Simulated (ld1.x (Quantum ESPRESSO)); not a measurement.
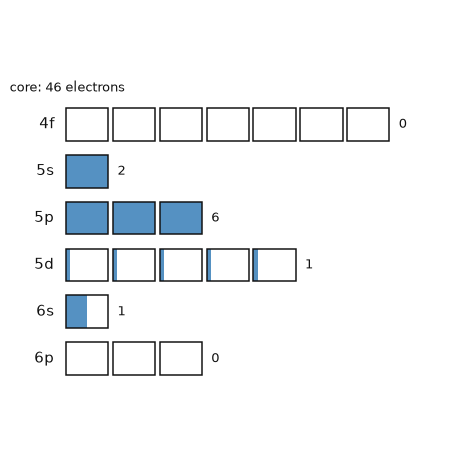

The valence shells of the reference configuration: a box for each of the 2l + 1 orbitals, shaded by the share of the shell that is filled, with the electron count at the right.

**La: pseudopotential generation (part 1 of 2)**

System: lanthanum (La, Z = 57), core [Kr] 4d10, reference valence 4f0 5s2 5p6 5d1 6s1 6p0 (an ion of charge +1), valence charge 11.
Method: PAW potential, PBE, scalar-relativistic, made with ld1.x (Quantum ESPRESSO) 7.5.

## Log
```
     Program LD1 v.7.5
     --------------------------- All-electron run ----------------------------

     La
     scalar relativistic calculation

     atomic number is 57.00
     dft =PBE   lsd =0 sic =0 latt =0  beta=0.20 tr2=1.0E-14
     Exchange-correlation= PBE
                           (   1   4   3   4   0   0   0)
     mesh =1253 r(mesh) = 100.17801 a.u. xmin = -7.00 dx = 0.01250
     1 Ry =  13.60569312 eV, c = 137.03599908

     n l     nl                  e(Ry)          e(Ha)          e(eV)
     1 0     1S 1( 2.00)     -2848.6951     -1424.3475    -38758.4712
     2 0     2S 1( 2.00)      -453.8447      -226.9224     -6174.8724
     2 1     2P 1( 6.00)      -406.7913      -203.3957     -5534.6777
     3 0     3S 1( 2.00)       -97.4111       -48.7056     -1325.3462
     3 1     3P 1( 6.00)       -82.3880       -41.1940     -1120.9458
     4 0     4S 1( 2.00)       -20.0149       -10.0074      -272.3162
     4 1     4P 1( 6.00)       -15.1300        -7.5650      -205.8540
     3 2     3D 1(10.00)       -60.8108       -30.4054      -827.3736
     5 0     5S 1( 2.00)        -3.2885        -1.6442       -44.7422
     5 1     5P 1( 6.00)        -2.0727        -1.0364       -28.2008
     4 2     4D 1(10.00)        -8.0628        -4.0314      -109.6998
     4 3     4F 1( 0.00)        -0.7472        -0.3736       -10.1662
     5 2     5D 1( 1.00)        -0.6254        -0.3127        -8.5086
     6 0     6S 1( 1.00)        -0.6132        -0.3066        -8.3433
     6 1     6P 1( 0.00)        -0.3969        -0.1984        -5.3999

     final scf error:  8.9E-15 reached in  23 iterations

     Etot =  -16986.139335 Ry,   -8493.069668 Ha, -231108.199142 eV

     Ekin =   17968.211378 Ry,    8984.105689 Ha,  244469.969982 eV
     Encl =  -41083.985522 Ry,  -20541.992761 Ha, -558976.099285 eV
     Eh   =    6535.538138 Ry,    3267.769069 Ha,   88920.526301 eV
     Exc  =    -405.903330 Ry,    -202.951665 Ha,   -5522.596140 eV

     normalization and overlap integrals

     s(1S/1S) =  1.000000  <r> =   0.0251  <r2> =    0.0009  r(max) =   0.0161
     s(2S/2S) =  1.000000  <r> =   0.1074  <r2> =    0.0136  r(max) =   0.0914
     s(2P/2P) =  1.000000  <r> =   0.0942  <r2> =    0.0108  r(max) =   0.0729
     s(3S/3S) =  1.000000  <r> =   0.2852  <r2> =    0.0929  r(max) =   0.2610
     s(3P/3P) =  1.000000  <r> =   0.2832  <r2> =    0.0930  r(max) =   0.2546
     s(4S/4S) =  1.000000  <r> =   0.6542  <r2> =    0.4826  r(max) =   0.6108
     s(4P/4P) =  1.000000  <r> =   0.6931  <r2> =    0.5459  r(max) =   0.6341
     s(3D/3D) =  1.000000  <r> =   0.2600  <r2> =    0.0797  r(max) =   0.2111
     s(5S/5S) =  1.000000  <r> =   1.5563  <r2> =    2.7190  r(max) =   1.4112
     s(5P/5P) =  1.000000  <r> =   1.7991  <r2> =    3.6618  r(max) =   1.5792
     s(4D/4D) =  1.000000  <r> =   0.7675  <r2> =    0.6830  r(max) =   0.6750
     s(4F/4F) =  1.000000  <r> =   1.1689  <r2> =    1.8141  r(max) =   0.7460
     s(5D/5D) =  1.000000  <r> =   2.7648  <r2> =    8.9728  r(max) =   2.1857
     s(6S/6S) =  1.000000  <r> =   4.0544  <r2> =   18.4176  r(max) =   3.6037
     s(6P/6P) =  1.000000  <r> =   5.0595  <r2> =   28.7006  r(max) =   4.4569

     ------------------------ End of All-electron run ------------------------

     --------------------- Generating PAW atomic setup --------------------

      Generating local potential from pseudized AE potential:
      Matching radius rcloc =   2.6500

      Local pseudo, rcloc= 2.670 Estimated cut-off energy=     3.37 Ry

      Computing core charge for nlcc:

       r > 1.14 : true rho core
      Core charge pseudized with two Bessel functions
      Integrated core pseudo-charge :  21.02
      Wfc-us  5S rcutus= 2.416  Estimated cut-off energy=     9.42 Ry
      Wfc-us  6S rcutus= 2.416  Estimated cut-off energy=    18.88 Ry
      Wfc-us  5P rcutus= 3.180  Estimated cut-off energy=     8.67 Ry
      Wfc-us  6P rcutus= 3.180  Estimated cut-off energy=    16.28 Ry
      Wfc-us  5D rcutus= 2.950  Estimated cut-off energy=    13.20 Ry
      Wfc-us  5D rcutus= 2.950  Estimated cut-off energy=    20.15 Ry
      Wfc-us  4F rcutus= 2.079  Estimated cut-off energy=    37.01 Ry
      Wfc-us  4F rcutus= 2.079  Estimated cut-off energy=    32.15 Ry

     Required augmentation: BESSEL   radius:    2.050000
     Suggested rho cutoff for augmentation:  36.67 Ry

     Estimated PAW energy = -457.438330 Ryd

     The PAW screened D coefficients
     4.19132     2.10977     0.00000     0.00000     0.00000     0.00000
     0.00000     0.00000
     2.10977     0.96408     0.00000     0.00000     0.00000     0.00000
     0.00000     0.00000
     0.00000     0.00000    -0.61264     0.84002     0.00000     0.00000
     0.00000     0.00000
     0.00000     0.00000     0.84002     0.66420     0.00000     0.00000
     0.00000     0.00000
     0.00000     0.00000     0.00000     0.00000     0.00059     0.03901
     0.00000     0.00000
     0.00000     0.00000     0.00000     0.00000     0.03901     0.03122
     0.00000     0.00000
     0.00000     0.00000     0.00000     0.00000     0.00000     0.00000
    -1.59883    -0.10377
     0.00000     0.00000     0.00000     0.00000     0.00000     0.00000
    -0.10377     0.24741

     The PAW descreened D coefficients (US)
     0.08900    -0.15771     0.00000     0.00000     0.00000     0.00000
     0.00000     0.00000
    -0.15771    -0.27418     0.00000     0.00000     0.00000     0.00000
     0.00000     0.00000
     0.00000     0.00000     1.68901    -0.86137     0.00000     0.00000
     0.00000     0.00000
     0.00000     0.00000    -0.86137    -1.98586     0.00000     0.00000
     0.00000     0.00000
     0.00000     0.00000     0.00000     0.00000     0.29015     0.16756
     0.00000     0.00000
     0.00000     0.00000     0.00000     0.00000     0.16756     0.02675
     0.00000     0.00000
     0.00000     0.00000     0.00000     0.00000     0.00000     0.00000
     3.16979     2.51591
     0.00000     0.00000     0.00000     0.00000     0.00000     0.00000
     2.51591     1.60210

     ------------------- End of pseudopotential generation -------------------

     --------------------------- All-electron run ----------------------------

     La
     scalar relativistic calculation

     atomic number is 57.00
     dft = SLA  PW   PBX  PBC   lsd =0 sic =0 latt =0  beta=0.20 tr2=1.0E-14
     Exchange-correlation=  SLA  PW   PBX  PBC
                           (   1   4   3   4   0   0   0)
     mesh =1253 r(mesh) = 100.17801 a.u. xmin = -7.00 dx = 0.01250
     1 Ry =  13.60569312 eV, c = 137.03599908

     n l     nl                  e(Ry)          e(Ha)          e(eV)
     1 0     1S 1( 2.00)     -2848.6951     -1424.3475    -38758.4712
     2 0     2S 1( 2.00)      -453.8447      -226.9224     -6174.8724
     2 1     2P 1( 6.00)      -406.7913      -203.3957     -5534.6777
     3 0     3S 1( 2.00)       -97.4111       -48.7056     -1325.3462
     3 1     3P 1( 6.00)       -82.3880       -41.1940     -1120.9458
     4 0     4S 1( 2.00)       -20.0149       -10.0074      -272.3162
     4 1     4P 1( 6.00)       -15.1300        -7.5650      -205.8540
     3 2     3D 1(10.00)       -60.8108       -30.4054      -827.3736
     5 0     5S 1( 2.00)        -3.2885        -1.6442       -44.7422
     5 1     5P 1( 6.00)        -2.0727        -1.0364       -28.2008
     4 2     4D 1(10.00)        -8.0628        -4.0314      -109.6998
     4 3     4F 1( 0.00)        -0.7472        -0.3736       -10.1662
     5 2     5D 1( 1.00)        -0.6254        -0.3127        -8.5086
     6 0     6S 1( 1.00)        -0.6132        -0.3066        -8.3433
     6 1     6P 1( 0.00)        -0.3969        -0.1984        -5.3999

     final scf error:  8.9E-15 reached in  23 iterations

     Etot =  -16986.139335 Ry,   -8493.069668 Ha, -231108.199142 eV

     Ekin =   17968.211378 Ry,    8984.105689 Ha,  244469.969982 eV
     Encl =  -41083.985522 Ry,  -20541.992761 Ha, -558976.099285 eV
     Eh   =    6535.538138 Ry,    3267.769069 Ha,   88920.526301 eV
     Exc  =    -405.903330 Ry,    -202.951665 Ha,   -5522.596140 eV

     normalization and overlap integrals

     s(1S/1S) =  1.000000  <r> =   0.0251  <r2> =    0.0009  r(max) =   0.0161
     s(2S/2S) =  1.000000  <r> =   0.1074  <r2> =    0.0136  r(max) =   0.0914
     s(2P/2P) =  1.000000  <r> =   0.0942  <r2> =    0.0108  r(max) =   0.0729
     s(3S/3S) =  1.000000  <r> =   0.2852  <r2> =    0.0929  r(max) =   0.2610
     s(3P/3P) =  1.000000  <r> =   0.2832  <r2> =    0.0930  r(max) =   0.2546
     s(4S/4S) =  1.000000  <r> =   0.6542  <r2> =    0.4826  r(max) =   0.6108
     s(4P/4P) =  1.000000  <r> =   0.6931  <r2> =    0.5459  r(max) =   0.6341
     s(3D/3D) =  1.000000  <r> =   0.2600  <r2> =    0.0797  r(max) =   0.2111
     s(5S/5S) =  1.000000  <r> =   1.5563  <r2> =    2.7190  r(max) =   1.4112
     s(5P/5P) =  1.000000  <r> =   1.7991  <r2> =    3.6618  r(max) =   1.5792
     s(4D/4D) =  1.000000  <r> =   0.7675  <r2> =    0.6830  r(max) =   0.6750
     s(4F/4F) =  1.000000  <r> =   1.1689  <r2> =    1.8141  r(max) =   0.7460
     s(5D/5D) =  1.000000  <r> =   2.7648  <r2> =    8.9728  r(max) =   2.1857
     s(6S/6S) =  1.000000  <r> =   4.0544  <r2> =   18.4176  r(max) =   3.6037
     s(6P/6P) =  1.000000  <r> =   5.0595  <r2> =   28.7006  r(max) =   4.4569

     ------------------------ End of All-electron run ------------------------

     Computing logarithmic derivative in   3.40661
     Computing logarithmic derivative in   3.40661
     Computing the partial wave expansion
     R is outside the sphere for l=    0 j= 0.00
     R is outside the sphere for l=    0 j= 0.00
     R is outside the sphere for l=    1 j= 0.00
     R is outside the sphere for l=    1 j= 0.00
     R is outside the sphere for l=    2 j= 0.00
     R is outside the sphere for l=    2 j= 0.00
     R is outside the sphere for l=    3 j= 0.00
     R is outside the sphere for l=    3 j= 0.00

     ---------------------- Testing the pseudopotential ----------------------

     La
     scalar relativistic calculation

     atomic number is 57.00   valence charge is 11.00
     dft = SLA  PW   PBX  PBC   lsd =0 sic =0 latt =0  beta=0.20 tr2=1.0E-14
     mesh =1253 r(mesh) = 100.17801 xmin = -7.00 dx = 0.01250

     n l     nl             e AE (Ry)        e PS (Ry)    De AE-PS (Ry)
     4 3     4F   1( 0.00)       -0.74720       -0.74543       -0.00177
     1 0     5S   1( 2.00)       -3.28849       -3.28675       -0.00175
     2 1     5P   1( 6.00)       -2.07272       -2.07134       -0.00137
     3 2     5D   1( 1.00)       -0.62537       -0.62529       -0.00008
     2 0     6S   1( 1.00)       -0.61322       -0.61316       -0.00006
     3 1     6P   1( 0.00)       -0.39689       -0.39704        0.00015

     eps = 4.8E-15  iter = 19

     Etot =  -16986.139335 Ry,   -8493.069668 Ha, -231108.199142 eV
     Etotps =  -457.438287 Ry,    -228.719143 Ha,   -6223.764949 eV

     Ekin =     106.773431 Ry,      53.386715 Ha,    1452.726535 eV
     Encl =    -203.155278 Ry,    -101.577639 Ha,   -2764.068362 eV
     Ehrt =      44.851585 Ry,      22.425792 Ha,     610.236900 eV
     Ecxc =    -405.908025 Ry,    -202.954012 Ha,   -5522.660022 eV
     (Ecc =     -57.175971 Ry,     -28.587985 Ha,    -777.918713 eV)

     ---------------------- End of pseudopotential test ----------------------
```

## Output of the test run (extracts)
```
     ---------------------- Testing the pseudopotential ----------------------

     La
     scalar relativistic calculation

     atomic number is 57.00   valence charge is 11.00
     dft =SLA  PW   PBX  PBC   lsd =0 sic =0 latt =0  beta=0.20 tr2=1.0E-14
     mesh =1253 r(mesh) = 100.17801 xmin = -7.00 dx = 0.01250

     n l     nl             e AE (Ry)        e PS (Ry)    De AE-PS (Ry)
     4 3     4F   1( 0.00)       -0.74720       -0.74543       -0.00177
     1 0     5S   1( 2.00)       -3.28849       -3.28675       -0.00175
     2 1     5P   1( 6.00)       -2.07272       -2.07134       -0.00137
     3 2     5D   1( 1.00)       -0.62537       -0.62529       -0.00008
     2 0     6S   1( 1.00)       -0.61322       -0.61316       -0.00006
     3 1     6P   1( 0.00)       -0.39689       -0.39704        0.00015

     eps = 4.8E-15  iter = 19

     Etot =  -16986.139335 Ry,   -8493.069668 Ha, -231108.199142 eV
     Etotps =  -457.438287 Ry,    -228.719143 Ha,   -6223.764949 eV

     Ekin =     106.773431 Ry,      53.386715 Ha,    1452.726535 eV
     Encl =    -203.155278 Ry,    -101.577639 Ha,   -2764.068362 eV
     Ehrt =      44.851585 Ry,      22.425792 Ha,     610.236900 eV
     Ecxc =    -405.908025 Ry,    -202.954012 Ha,   -5522.660022 eV
     (Ecc =     -57.175971 Ry,     -28.587985 Ha,    -777.918713 eV)

     ---------------------- End of pseudopotential test ----------------------

     ---------------------- Testing the pseudopotential ----------------------

     La
     scalar relativistic calculation

     atomic number is 57.00   valence charge is 11.00
     dft =SLA  PW   PBX  PBC   lsd =0 sic =0 latt =0  beta=0.20 tr2=1.0E-14
     mesh =1253 r(mesh) = 100.17801 xmin = -7.00 dx = 0.01250

     n l     nl             e AE (Ry)        e PS (Ry)    De AE-PS (Ry)
     4 3     4F   1( 0.00)       -0.31936       -0.31742       -0.00194
     1 0     5S   1( 2.00)       -2.86085       -2.85882       -0.00202
     2 1     5P   1( 6.00)       -1.64638       -1.64491       -0.00147
     3 2     5D   1( 1.00)       -0.22713       -0.22707       -0.00005
     2 0     6S   1( 2.00)       -0.27043       -0.27036       -0.00007
     3 1     6P   1( 0.00)       -0.09935       -0.09956        0.00021

     eps = 1.2E-15  iter = 18

     Etot =  -16986.577802 Ry,   -8493.288901 Ha, -231114.164785 eV
     Etotps =  -457.876753 Ry,    -228.938376 Ha,   -6229.730585 eV
     dEtot_ae =      -0.438467 Ry
     dEtot_ps =      -0.438466 Ry,   Delta E=      -0.000000 Ry

     Ekin =     107.212817 Ry,      53.606408 Ha,    1458.704683 eV
     Encl =    -208.157726 Ry,    -104.078863 Ha,   -2832.130146 eV
     Ehrt =      49.258851 Ry,      24.629425 Ha,     670.200808 eV
     Ecxc =    -406.190694 Ry,    -203.095347 Ha,   -5526.505931 eV
     (Ecc =     -57.175971 Ry,     -28.587985 Ha,    -777.918713 eV)

     ---------------------- End of pseudopotential test ----------------------

     ---------------------- Testing the pseudopotential ----------------------

     La
     scalar relativistic calculation

     atomic number is 57.00   valence charge is 11.00
     dft =SLA  PW   PBX  PBC   lsd =0 sic =0 latt =0  beta=0.20 tr2=1.0E-14
     mesh =1253 r(mesh) = 100.17801 xmin = -7.00 dx = 0.01250

     n l     nl             e AE (Ry)        e PS (Ry)    De AE-PS (Ry)
     4 3     4F   1( 0.00)       -1.24715       -1.24448       -0.00267
     1 0     5S   1( 2.00)       -3.78679       -3.78560       -0.00118
     2 1     5P   1( 6.00)       -2.56638       -2.56533       -0.00105
     3 2     5D   1( 1.00)       -1.08028       -1.07981       -0.00047
     2 0     6S   1( 0.00)       -0.99383       -0.99376       -0.00007
     3 1     6P   1( 0.00)       -0.73101       -0.73113        0.00011

     eps = 2.6E-16  iter = 12

     Etot =  -16985.339045 Ry,   -8492.669523 Ha, -231097.310637 eV
     Etotps =  -456.637961 Ry,    -228.318980 Ha,   -6212.875962 eV
     dEtot_ae =       0.800290 Ry
     dEtot_ps =       0.800326 Ry,   Delta E=      -0.000035 Ry

     Ekin =     106.189336 Ry,      53.094668 Ha,    1444.779512 eV
     Encl =    -197.386937 Ry,     -98.693469 Ha,   -2685.586092 eV
     Ehrt =      40.167840 Ry,      20.083920 Ha,     546.511304 eV
     Ecxc =    -405.608199 Ry,    -202.804100 Ha,   -5518.580685 eV
     (Ecc =     -57.175971 Ry,     -28.587985 Ha,    -777.918713 eV)

     ---------------------- End of pseudopotential test ----------------------
```

(Continued in part 2.) Outcome of the run: generated, but the overlap operator is not positive, so unusable.

The run behind this took 7 s on one thread (processor not recorded).
